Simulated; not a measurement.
## WH7O4F: nudged elastic band (part 2 of 2)

WH7O4F; RKS B3LYP-D4/def2-SVP. It belongs to a series of runs on one base structure; here: band between the two ends.

Geometry of the input (Å):
```
W  0.0698  0.1072  -0.2548
F  0.4556  -0.7230  1.4588
O  1.9165  -0.2325  -0.4261
H  2.4053  -0.7531  0.2273
O  0.1638  1.9733  -0.5523
H  -0.0367  2.3635  -1.4192
O  -1.6406  0.1010  0.5389
H  -1.8156  -0.3574  1.3732
H  -0.2419  -1.4620  -0.8651
O  -0.4225  0.2962  -2.1362
H  -0.6262  -0.5213  -2.6066
H  0.9862  2.2700  2.4403
H  0.9843  1.5500  2.6861
```

The program's output, continued:
```
NEB iter  39: max|band force component| = 5.548e-2 eV/Å  barrier→ = 1.7950 eV  barrier← = 0.3902 eV  CI = image 4  Δτ_max = 0.0171 Å  (178 SCF iters)
the calculation of the forces begins
reference -12839.31734198 eV, -471.8362095160 hartree; 31, 31 occupied and 106, 106 virtual orbitals, 1443 factors
1441 factors; integrals over basis functions are off by at most 1.6e-3 eV
mean field evaluation 1632: about -12833.7246 eV, gradient 5.0e1 eV
mean field -12838.93717016 eV, -471.8222384590 hartree, gradient 1.9e-5 eV, S^2 0.000000; 1 other end points of the search recorded, 0 dependent functions left out
the calculation of the forces begins
reference -12838.93750472 eV, -471.8222507542 hartree; 31, 31 occupied and 106, 106 virtual orbitals, 1441 factors
NEB iter  40: max|band force component| = 3.570e-2 eV/Å  barrier→ = 1.7942 eV  barrier← = 0.3894 eV  CI = image 4  Δτ_max = 0.0000 Å  (350 SCF iters)
```

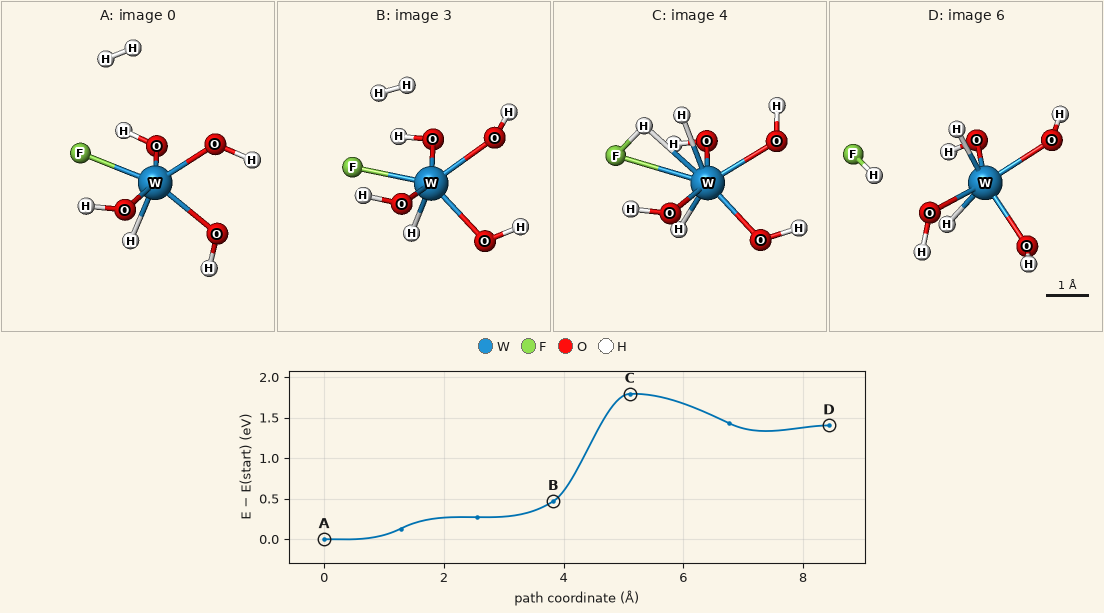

*Images of the last band (counted from 0; ball-and-stick, seen at a tilt) above the energy along the path; the line is a cubic interpolation that uses the forces.*

The highest image is number 4, 1.794 eV above the start and 0.389 eV above the end (the climbing image); the end lies 1.405 eV above the start. The path is 8.44 Å long. The band converged in 40 iterations.

```
Total energy: -12839.40415715 eV, -471.8393999146 hartree
Atom 0 at     0.217530     0.232436    -0.246560 Å, force     0.024575    -0.001061     0.005220 eV/Å
Atom 1 at     0.573995    -0.509695     1.929483 Å, force    -0.015935    -0.042697     0.006770 eV/Å
Atom 2 at     2.000226    -0.382540    -0.202749 Å, force    -0.011656    -0.017293    -0.007441 eV/Å
Atom 3 at     2.372069    -0.783321     0.598512 Å, force     0.002207     0.008676    -0.003777 eV/Å
Atom 4 at    -0.233941     1.987249    -0.989267 Å, force     0.001236    -0.004619     0.004417 eV/Å
Atom 5 at    -0.791397     2.533936    -0.415610 Å, force    -0.010631    -0.000506     0.004378 eV/Å
Atom 6 at    -1.471309     0.523476     0.621691 Å, force     0.007403     0.013837     0.000929 eV/Å
Atom 7 at    -1.736333    -0.131538     1.284688 Å, force    -0.002066    -0.001787     0.005056 eV/Å
Atom 8 at    -0.427862    -1.356345    -0.204727 Å, force    -0.000520     0.003987    -0.000287 eV/Å
Atom 9 at     0.214862    -0.109816    -2.103942 Å, force     0.010925     0.010226    -0.020229 eV/Å
Atom 10 at    -0.148981     0.604125    -2.653090 Å, force    -0.003522    -0.015632     0.006688 eV/Å
Atom 11 at     0.846934     1.407132     1.112130 Å, force    -0.008840     0.004345     0.007987 eV/Å
Atom 12 at     0.782111     0.596800     1.733540 Å, force     0.006825     0.042525    -0.009711 eV/Å
Dipole moment:    -0.091944     0.170519     0.289811 e Å
this run last wrote the band of iteration 40 to [file]
```

The last band as extended XYZ (Å, eV, eV/Å):
```
13
Properties=species:S:1:pos:R:3:forces:R:3 image=0 energy=-12841.19806
W     0.0698    0.1072   -0.2548   -0.0050  -0.0018  -0.0198
F     0.4556   -0.7230    1.4588    0.0079  -0.0028   0.0073
O     1.9165   -0.2325   -0.4261    0.0033   0.0022   0.0065
H     2.4053   -0.7531    0.2273   -0.0032  -0.0002  -0.0019
O     0.1638    1.9733   -0.5523   -0.0038   0.0023  -0.0071
H    -0.0367    2.3635   -1.4192    0.0044   0.0007   0.0095
O    -1.6406    0.1010    0.5389   -0.0018   0.0029  -0.0011
H    -1.8156   -0.3574    1.3732   -0.0002  -0.0013  -0.0014
H    -0.2419   -1.4620   -0.8651   -0.0029  -0.0007  -0.0014
O    -0.4225    0.2962   -2.1362   -0.0021  -0.0082   0.0008
H    -0.6262   -0.5213   -2.6066    0.0030   0.0069   0.0100
H     0.9862    2.2700    2.4403   -0.0015  -0.0117  -0.0005
H     0.9843    1.5500    2.6861    0.0017   0.0116  -0.0008
13
Properties=species:S:1:pos:R:3:forces:R:3 image=1 energy=-12841.06710
W     0.0380    0.0389   -0.2395    0.0004   0.0632   0.0233
F     0.3449   -0.9422    1.4003    0.0095   0.0340   0.0081
O     1.8849   -0.3471   -0.3652   -0.0024   0.0289   0.0074
H     2.3479   -0.7741    0.3710   -0.0323  -0.0388  -0.0122
O     0.0204    1.9332   -0.3647   -0.0153   0.0669   0.1327
H    -0.5311    2.4206   -0.9949    0.0983   0.0573  -0.0544
O    -1.6670    0.1910    0.5879   -0.0312  -0.0558  -0.0117
H    -1.9145   -0.3846    1.3242   -0.0117  -0.0596  -0.0078
H    -0.5983   -1.4468   -0.8119    0.0993   0.0406  -0.0888
O    -0.1315    0.2895   -2.1404    0.0164   0.2706   0.0183
H    -0.1219   -0.4313   -2.7728   -0.1348  -0.4092  -0.0437
H     1.1738    2.2486    1.9351   -0.0054   0.0042   0.0198
H     1.3524    1.8162    2.5350    0.0092  -0.0023   0.0090
13
Properties=species:S:1:pos:R:3:forces:R:3 image=2 energy=-12840.92614
W     0.0337   -0.1025   -0.2837    0.0036   0.0035  -0.0001
F     0.3514   -1.0102    1.3911   -0.0002   0.0011   0.0017
O     1.8987   -0.4043   -0.3950   -0.0009  -0.0013   0.0053
H     2.4241   -0.6677    0.3744    0.0003  -0.0004  -0.0011
O     0.0308    1.7725   -0.6700   -0.0025  -0.0020  -0.0008
H    -0.7689    2.2799   -0.8742    0.0008   0.0014   0.0037
O    -1.5911    0.3058    0.6367    0.0003   0.0037  -0.0028
H    -1.8671   -0.2613    1.3705    0.0015  -0.0014   0.0025
H    -0.8105   -1.5488   -0.5875    0.0013  -0.0004   0.0011
O    -0.1893   -0.3167   -2.1790    0.0016   0.0001  -0.0018
H     0.1415    0.4532   -2.6718   -0.0013   0.0024   0.0024
H     1.1948    2.2613    1.8656   -0.0017  -0.0051  -0.0035
H     1.3498    1.8507    2.4870   -0.0028  -0.0014  -0.0067
13
Properties=species:S:1:pos:R:3:forces:R:3 image=3 energy=-12840.72763
W     0.1276    0.0234   -0.2426   -0.0381  -0.0865  -0.0019
F     0.4006   -0.8357    1.4925   -0.0851  -0.1404  -0.1776
O     1.9847   -0.3277   -0.2863    0.0017   0.0255  -0.0308
H     2.4311   -0.6515    0.5110    0.0118   0.0516  -0.0183
O    -0.0360    1.8715   -0.7932    0.0924  -0.0487   0.0862
H    -0.8287    2.3774   -0.5605   -0.0162  -0.0613  -0.0594
O    -1.5123    0.4552    0.6503   -0.0200  -0.0323   0.0048
H    -1.7458   -0.0990    1.4091   -0.0105   0.0099   0.0343
H    -0.6518   -1.4669   -0.4479   -0.0879  -0.0420  -0.1043
O    -0.0373   -0.2852   -2.1194   -0.0848  -0.0545  -0.0090
H    -0.0332    0.5586   -2.6036    0.0646  -0.0146   0.0156
H     1.0734    1.8020    1.5032    0.0841   0.1565   0.1676
H     1.0256    1.1900    1.9515    0.0881   0.2368   0.0929
13
Properties=species:S:1:pos:R:3:forces:R:3 image=4 energy=-12839.40382
W     0.2175    0.2324   -0.2466    0.0246  -0.0011   0.0052
F     0.5740   -0.5097    1.9295   -0.0159  -0.0427   0.0068
O     2.0002   -0.3825   -0.2027   -0.0117  -0.0173  -0.0074
H     2.3721   -0.7833    0.5985    0.0022   0.0087  -0.0038
O    -0.2339    1.9872   -0.9893    0.0012  -0.0046   0.0044
H    -0.7914    2.5339   -0.4156   -0.0106  -0.0005   0.0044
O    -1.4713    0.5235    0.6217    0.0074   0.0138   0.0009
H    -1.7363   -0.1315    1.2847   -0.0021  -0.0018   0.0051
H    -0.4279   -1.3563   -0.2047   -0.0005   0.0040  -0.0003
O     0.2149   -0.1098   -2.1039    0.0109   0.0102  -0.0202
H    -0.1490    0.6041   -2.6531   -0.0035  -0.0156   0.0067
H     0.8469    1.4071    1.1121   -0.0088   0.0043   0.0080
H     0.7821    0.5968    1.7335    0.0068   0.0425  -0.0097
13
Properties=species:S:1:pos:R:3:forces:R:3 image=5 energy=-12839.76805
W     0.1363    0.4508   -0.2619   -0.0248   0.0690  -0.0041
F     0.4640   -0.2716    2.3882   -0.0271   0.0608   0.1395
O     1.8892   -0.2450    0.2970   -0.0356   0.0413   0.1475
H     2.2010   -1.1302    0.0669   -0.0567  -0.1204  -0.1933
O    -0.5392    2.0305   -1.1603   -0.1011   0.0263  -0.0451
H    -1.2064    2.5232   -0.6607   -0.1334   0.0017  -0.0550
O    -1.5575    0.6321    0.5903   -0.0247   0.0325  -0.0016
H    -1.7251   -0.0112    1.2978    0.0089   0.0313   0.0115
H    -0.3024   -1.2092   -0.0289    0.0337   0.0513   0.0464
O     0.6814    0.0532   -2.0366    0.1398   0.0721   0.0202
H     0.0862    0.3737   -2.7331    0.0629  -0.0519  -0.0229
H     0.8086    1.5832    0.8294   -0.0049   0.0488  -0.0883
H     1.2619   -0.1676    1.8761    0.1631  -0.2630   0.0451
13
Properties=species:S:1:pos:R:3:forces:R:3 image=6 energy=-12839.79324
W    -0.0227    0.5743   -0.3193   -0.0116   0.0082  -0.0077
F     1.0228   -0.3284    2.6372   -0.0034   0.0029   0.0067
O     1.7309   -0.2292    0.1550    0.0060  -0.0109   0.0076
H     1.9020   -1.1153   -0.2007   -0.0003   0.0089   0.0083
O    -0.6835    2.1965   -1.0788    0.0070  -0.0132   0.0035
H    -1.5263    2.5700   -0.7785   -0.0063   0.0066  -0.0027
O    -1.6452    0.7858    0.6913    0.0049  -0.0158   0.0093
H    -1.9539    0.0300    1.2105    0.0035   0.0101  -0.0056
H    -0.5089   -1.0245    0.0700   -0.0023   0.0018  -0.0061
O     0.3665   -0.0402   -2.0707    0.0044   0.0084  -0.0065
H     1.2402   -0.0885   -2.4850   -0.0082  -0.0035   0.0066
H     0.7522    1.5846    0.7989    0.0008  -0.0006  -0.0016
H     1.5239   -0.3030    1.8341    0.0055  -0.0029  -0.0120
```

Key numbers:

```csv
quantity,value
outcome,converged
"highest image above the start",1.794 eV
"highest image above the end",0.389 eV
hardware,"4 threads of Arm Neoverse V1, 24 GiB of memory available, shared host"
wall time,11 min (CPU time 41 min)
peak memory,0.43 GiB
```

Notes:

Whether the highest image is a saddle point, and of what order, was not checked.
